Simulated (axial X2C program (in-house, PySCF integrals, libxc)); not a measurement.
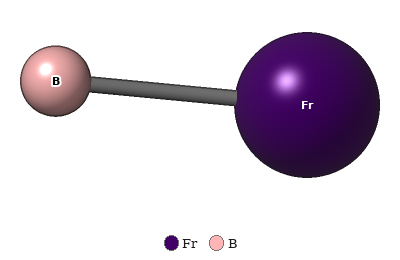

*The molecule at the reference distance of 3.139 Å.*

**Run report: FrB, relativistic diatomic calculation**

System: FrB, single determinant with M_S = 1 and |Λ| = 1.
Method: M06, spin-free X2C-1e, Fr dyall-cv3z, B dyall-v3z (cores contracted) (axial X2C program (in-house, PySCF integrals, libxc)).

### Input
```
{"zs": [87, 5], "q": 0, "bas": ["dyall-cv3z", "dyall-v3z"], "levels": ["PBE0", "HF", "M06"], "cc": true, "r0": 3.08, "thr": -2.0, "nmax": 90, "npts": 10, "nst": 2, "ntry": 6}
```

The line is the task of a batch: nuclear charges, charge, bases, the levels to run, a first guess of the distance and further settings. This report covers M06 without spin-orbit coupling. The log is that of the reference distance 3.139 Å.

Hardware: 1 thread of Arm Neoverse V1, 24 GiB of memory available, shared host.

Launched within a batch (the task file carries these settings):
```bash
python <driver script> task.json out
```

### Log
```
spin-free X2C-1e  M06
basis functions 223  fitting functions 1191  grid points 5087
iter        total energy     max residual
   1     -24290.364945824     5.74e-01
   2     -24290.380827528     5.26e-03
   3     -24290.381023636     1.56e-02
   4     -24290.381145108     1.91e-03
   5     -24290.381151110     1.33e-03
   6     -24290.381154718     4.37e-04
   7     -24290.381155142     2.14e-04
   8     -24290.381155313     7.89e-05
   9     -24290.381155340     3.34e-05
  10     -24290.381155345     1.21e-05
converged
one-electron -33233.73394642  Coulomb 9313.06465369  exact exchange -117.72819359  xc functional -325.31660522  nuclear repulsion 73.33293621
```

### The points of the curve

| R (Å) | E (hartree) | dipole (D; origin at the first atom, positive when the second is positive) | highest filled (eV) | lowest empty (eV) |
| --- | --- | --- | --- | --- |
| 2.951 | −24290.379436 | −7.14 | −2.91 | −1.34 |
| 3.045 | −24290.380755 | −7.47 | −2.91 | −1.38 |
| 3.139 | −24290.381155 | −7.76 | −2.90 | −1.42 |
| 3.249 | −24290.380745 | −8.06 | −2.89 | −1.46 |
| 3.359 | −24290.379624 | −8.31 | −2.88 | −1.50 |
| 3.500 | −24290.377488 | −8.54 | −2.87 | −1.53 |

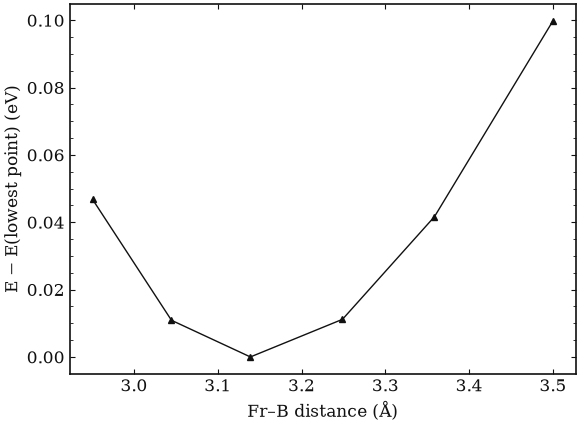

*Energy at 6 bond lengths, for one set of occupations held fixed; the line joins the points.*

A polynomial of degree 4 through 6 points gives rₑ = 3.141 Å, ωₑ = 236.5 cm⁻¹, ωₑxₑ = 1.5 cm⁻¹ and Bₑ = 0.1628 cm⁻¹. The minimum lies 0.93 eV below Fr + B, each computed as one determinant at the same level.

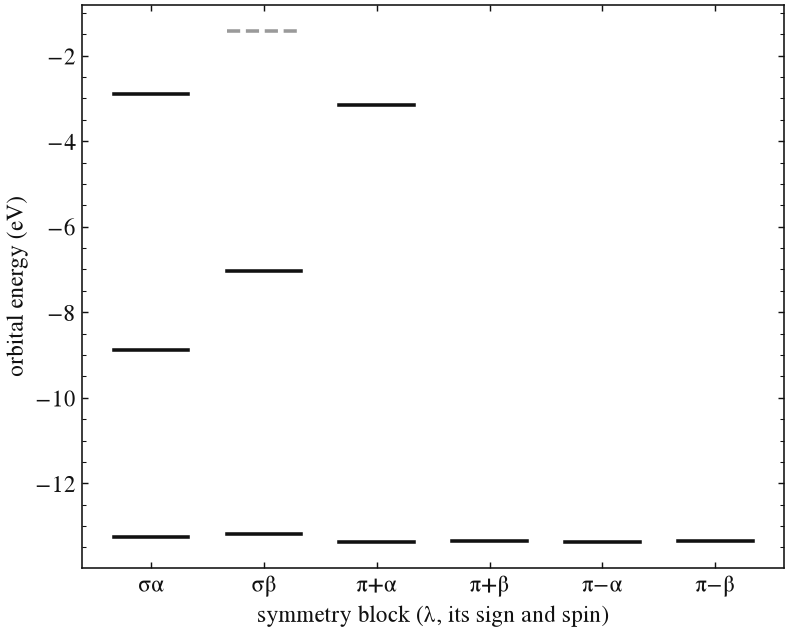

*Orbital energies near the frontier at 3.14 Å, filled (solid) and empty (dashed); a label such as π−α means λ = −1 and α spin.*

The highest filled orbital (σα; 71 % B p, 20 % Fr s) lies at −2.90 eV, the lowest empty one (σβ; 78 % Fr s, 10 % Fr p) at −1.42 eV.

### Summary

| quantity | value |
| --- | --- |
| outcome | converged |
| bond length rₑ | 3.141 Å |
| ωₑ | 236.5 cm⁻¹ |
| energy at the minimum | −24290.38116 hartree |
| depth below the fragments | 0.93 eV |
| largest ⟨S²⟩ along the curve | 2.00 |
| wall time | 8.7 s |
| peak memory | 0.83 GiB |

### Notes

Caveats: 6 of the 10 points asked for were kept.
